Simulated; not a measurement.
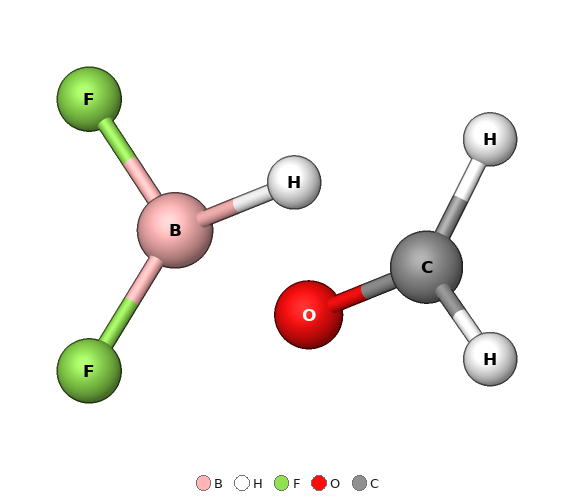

Sticks follow a distance rule. Harmonic vibrations computed with RKS PBE0-D4/def2-TZVP at a stationary point of the same level.

Question: How many imaginary frequencies does it have?

Answer: A first-order saddle point: one imaginary frequency, 546i cm⁻¹.

Question: How many vibrational modes are there, and where do they lie?

Answer: 18 modes: 546i, 70, 289, 328, 370, 539, 563, 1073, 1083, 1112, 1234, 1280, 1384, 1489, 1659, 2256, 2974, 3053 cm⁻¹.

The PBE0-D4/def2-TZVP vibrational analysis behind this (8 atoms in its input) took 59 s (wall time) on 4 threads (processor not recorded). The program was a development build.
